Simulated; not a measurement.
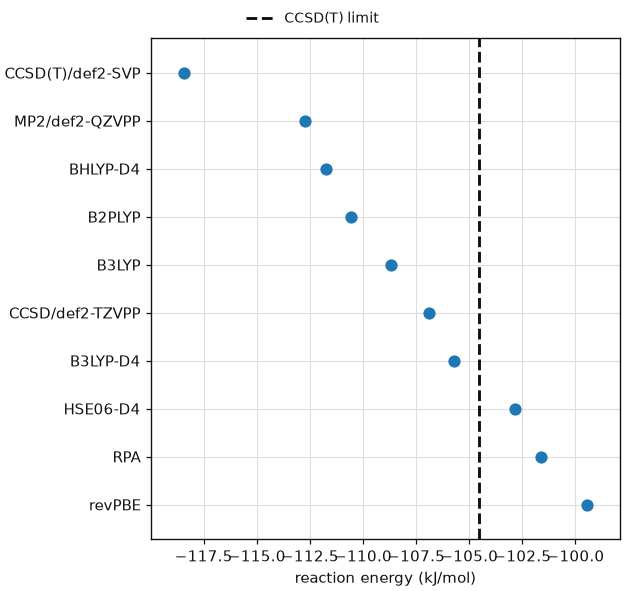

Electronic reaction energy of CH₇BFNSi (C[SiH2]B(N)F) + HCl (Cl) → BNH₂ClF (NB(F)Cl) + CH₆Si (C[SiH3]) (SMILES in brackets) at several levels (functionals in def2-TZVPP unless a basis is named), isolated molecules at PBE0-D4 triple-zeta geometries, minima by their frequencies, no zero-point or thermal terms. The line is frozen-core CCSD(T) at the basis limit (MP2 extrapolated from triple and quadruple zeta, plus CCSD(T) less MP2 in a smaller set). B2PLYP and RPA hold a correlation term that converges slowly with the basis, so part of the distance to the limit is basis error. No dispersion term is added to B2PLYP, B3LYP and revPBE. The distance of CCSD(T)/def2-SVP, MP2/def2-QZVPP and CCSD/def2-TZVPP to the limit includes basis error.

What do zero-point energy and temperature add?

Zero-point change 3.9 kJ/mol; at 298.15 K and 1 bar the CCSD(T) limit plus thermal terms gives an enthalpy of reaction of −104.3 and a free energy of −104.2 kJ/mol (harmonic PBE0-D4 modes, ideal gas).

Give the values.

```tsv
level	kJ/mol	less CCSD(T) limit
CCSD(T)/def2-SVP	−118.4	−13.9
MP2/def2-QZVPP	−112.8	−8.2
BHLYP-D4	−111.7	−7.2
B2PLYP	−110.5	−6.0
B3LYP	−108.7	−4.2
CCSD/def2-TZVPP	−106.9	−2.3
B3LYP-D4	−105.7	−1.2
HSE06-D4	−102.8	1.7
RPA	−101.6	2.9
revPBE	−99.4	5.1
CCSD(T) limit	−104.5	0.0
```

Caveats: one conformer of each flexible molecule.
